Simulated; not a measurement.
**Geometry relaxation of PH (charge +1)**

System: PH, charge +1, multiplicity 2.
Method: PBE0/def2-SVP, UKS.

The geometry comes from this level: PBE0-D4/def2-TZVP. Figures and captions count atoms from 1; the log counts them from 0 in places.

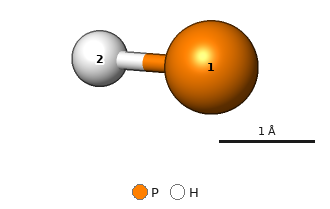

Figure 1. The input geometry (ball-and-stick view, seen at a tilt; atoms are numbered from 1 in the order of the input). Bond lengths as drawn: H–P 1.43 Å.

The input:
```yaml
crystal:
  periodic: [false, false, false]
  atoms:
    - {symbol: P, position_ang: [-0.000000, -0.000000, -0.014610]}
    - {symbol: H, position_ang: [0.000000, 0.000000, 1.413680]}
basis:
  gaussian:
    orbitals: def2-SVP
total_charge: 1
magnetization:
  spin_polarized: true
  initial_magnetization: 1
hamiltonian:
  xc: pbe0
relax: {}
```

Hardware: 1 thread of Arm Neoverse V1, 24 GiB of memory available, shared host.

Run as:
```bash
dft run run.yaml --threads 1 --pin off --max-ram 3480MiB --events-out events.jsonl --progress --plain --runs-dir runs
```

What the program printed:
```
The last accepted step is kept in runs//last_step.txt (removed where the run ends without a failure and the disk answers)
Functional definition: PBE0
  name "PBE0"
  parameter a = 0.25
  parameter kappa = 0.804
  parameter beta = 0.06672455060314922
  exchange = (1 - a)*pbe_x(kappa = kappa, mu = beta*pi^2/3) + a*exact_x
  correlation = pbe_c(beta = beta)
225 factors; integrals over basis functions are off by at most 1.3e-4 eV
mean field evaluation 1: about -9285.9271 eV, gradient 5.6e0 eV
mean field evaluation 2: about -9286.1374 eV, gradient 1.6e0 eV
mean field evaluation 4: about -9286.1580 eV, gradient 1.1e-1 eV
mean field evaluation 8: about -9286.1580 eV, gradient 3.9e-4 eV
mean field evaluation 16: about -9285.1285 eV, gradient 4.3e0 eV
mean field -9286.15799692 eV, -341.2600120028 hartree, gradient 2.7e-5 eV, S^2 0.754564; 1 other end points of the search recorded, 0 dependent functions left out
the calculation of the forces begins
reference -9286.15801283 eV, -341.2600125876 hartree; 8, 7 occupied and 15, 16 virtual orbitals, 225 factors
relax step   1: F+E_penalty+E_count = -9286.15799692 eV  Δ(F+E_penalty+E_count) = +0.000e0 eV  max|allowed force component| = 3.035e-1 eV/Å  Δτ_max = 0.0000 Å  (33 SCF iters, accepted)
these checks for a lower state are left out or cut short: starts, cluster_reference, orbital_swaps, neighbouring_geometries, increment
225 factors; integrals over basis functions are off by at most 1.3e-4 eV
mean field -9286.15994600 eV, -341.2600836303 hartree, gradient 2.6e-5 eV, S^2 0.754567; 0 other end points of the search recorded, 0 dependent functions left out
the calculation of the forces begins
reference -9286.15996196 eV, -341.2600842169 hartree; 8, 7 occupied and 15, 16 virtual orbitals, 225 factors
relax step   2: F+E_penalty+E_count = -9286.15994600 eV  Δ(F+E_penalty+E_count) = -1.949e-3 eV  max|allowed force component| = 9.468e-2 eV/Å  Δτ_max = 0.0049 Å  (24 SCF iters, accepted)
these checks for a lower state are left out or cut short: starts, cluster_reference, orbital_swaps, neighbouring_geometries, increment
225 factors; integrals over basis functions are off by at most 1.3e-4 eV
mean field evaluation 32: about -9286.1602 eV, gradient 1.3e-5 eV
mean field -9286.16016341 eV, -341.2600916197 hartree, gradient 1.3e-5 eV, S^2 0.754569; 0 other end points of the search recorded, 0 dependent functions left out
the calculation of the forces begins
reference -9286.16017939 eV, -341.2600922071 hartree; 8, 7 occupied and 15, 16 virtual orbitals, 225 factors
relax step   3: F+E_penalty+E_count = -9286.16016341 eV  Δ(F+E_penalty+E_count) = -2.174e-4 eV  max|allowed force component| = 1.274e-3 eV/Å  Δτ_max = 0.0023 Å  (23 SCF iters, accepted)
```

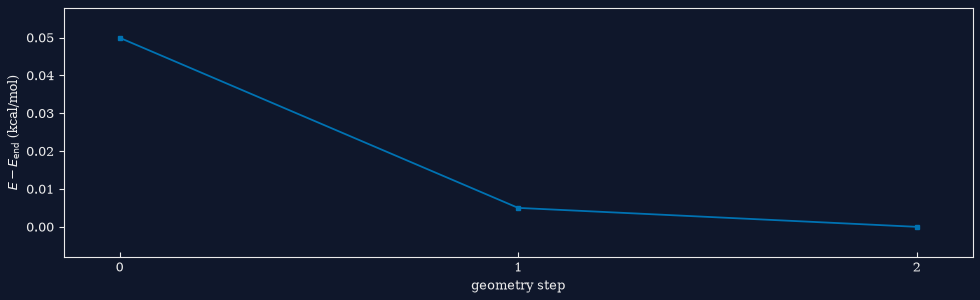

Figure 2. Progress of the relaxation, step by step (the first geometry is step 0 here and step 1 in the log). The largest moves after the best rigid fit, 0.007 Å, are those of P1 and H2. Largest moves by element: P 0.007 Å, H 0.007 Å. Among the contacts that change: P1–H2 1.428 → 1.443 Å. The energy falls by 0.05 kcal/mol in 2 geometry steps. Largest force component: 0.3 eV/Å at the start, 0.0013 eV/Å at the end. (Atoms are counted from 1 in the order of the input.)

```
225 factors; integrals over basis functions are off by at most 1.3e-4 eV
mean field -9286.16016341 eV, -341.2600916197 hartree, gradient 1.3e-5 eV, S^2 0.754569; 2 other end points of the search recorded, 0 dependent functions left out
the calculation of the forces begins
reference -9286.16017939 eV, -341.2600922071 hartree; 8, 7 occupied and 15, 16 virtual orbitals, 225 factors
Total energy: -9286.16017939 eV, -341.2600922071 hartree
Atom 0 at     0.000000     0.000000    -0.021798 Å, force     0.000000    -0.000000    -0.001274 eV/Å
Atom 1 at    -0.000000    -0.000000     1.420868 Å, force    -0.000000    -0.000000     0.001274 eV/Å
Dipole moment:     0.000000     0.000000     0.181608 e Å
```

Trajectory as extended XYZ (Å, eV, eV/Å), 3 frames, from step=1 to step=3:
```
2
Properties=species:S:1:pos:R:3:forces:R:3 step=1 energy=-9286.15800
P     0.0000    0.0000   -0.0146    0.0000   0.0000  -0.3035
H     0.0000    0.0000    1.4137    0.0000   0.0000   0.3035
2
Properties=species:S:1:pos:R:3:forces:R:3 step=2 energy=-9286.15995
P     0.0000    0.0000   -0.0195    0.0000   0.0000  -0.0947
H     0.0000    0.0000    1.4186    0.0000   0.0000   0.0947
2
Properties=species:S:1:pos:R:3:forces:R:3 step=3 energy=-9286.16016
P     0.0000    0.0000   -0.0218    0.0000   0.0000  -0.0013
H     0.0000    0.0000    1.4209    0.0000   0.0000   0.0013
```

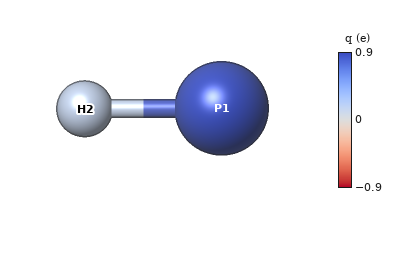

Figure 3. Mulliken charges, as the colour of each atom (ball-and-stick view, seen on its broad side; atoms are numbered from 1 in the order of the input). By element: P +0.86 and H +0.14 e.

Summary:

```tsv
quantity	value
outcome	converged
total energy	−341.260092 hartree
basis functions	23
largest force	0.001 eV/Å
⟨S²⟩	0.755
SCF solution under orbital rotations	stable
wall time	1.6 s
peak memory	0.083 GiB
```
